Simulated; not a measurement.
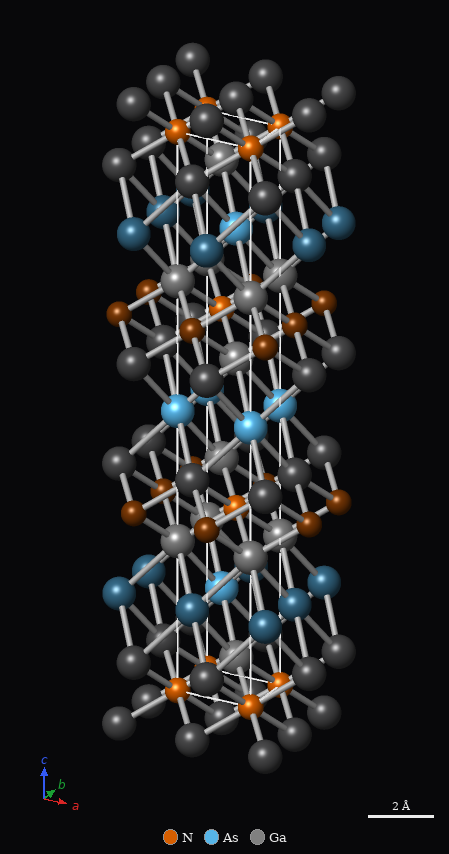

Crystal structure, ball-and-stick style, seen slightly off an axis. The conventional unit cell is drawn as a box. Outside the box, the atoms bonded to those within are drawn, in fainter colours.

Ga$_{2}$AsN, space group R-3m (No. 166), a = 3.293 Å, b = 3.293 Å, c = 17.863 Å, α = 90.00°, β = 90.00°, γ = 120.00°. It derives from a structure type filled with these elements by a generator (whether the compound takes this form wasn't checked). Earlier steps of the study may have refined or changed the cell and positions. A calculation with the program used it as input.

This one geometry was computed with an electronic-structure code (DFT, plane waves, PAW) at three levels of theory: PBE, r2SCAN and PBE with spin-orbit coupling. It was relaxed beforehand with r2SCAN.

Which level gives the highest pressure at this volume, and what does that say about its equilibrium volume?

Highest: PBE (4.2 GPa) and PBE with spin-orbit coupling (4.2 GPa), which points to the largest equilibrium volume. Lowest, with the smallest volume: r2SCAN (-0.1 GPa). Levels within 0.5 GPa of each other can't be told apart.

How does the band gap change with the level of theory?

All levels give a metal.

Collect the results in a table.

| level | cutoff (eV) | k-mesh of the run's cell | gap (eV) | pressure (GPa) |
| --- | --- | --- | --- | --- |
| PBE | 420 | 10×10×10 | metal | 4.2 |
| r2SCAN | 500 | 10×10×10 | metal | -0.1 |
| PBE with spin-orbit coupling | 420 | 10×10×10 | metal | 4.2 |

Gaps are taken on the k-mesh, the band path or extra points of each run.

Time and hardware: 3 timed runs behind this (inputs of 4 atoms) took 18 to 82 s of wall time each, on 2 threads of Intel Xeon at 2.5 GHz (Skylake/Cascade Lake). Among them: PBE band structure, 18 s; r2SCAN single point, 38 s. Launch command: `dft run input.yaml --threads 2 --pin off --max-ram 2211MiB --backend cpu --events-out ev --progress --plain --runs-dir out`. The times give a sense of scale, and aren't a controlled comparison. The hosts were shared, so the times are rough. The program was a development build.
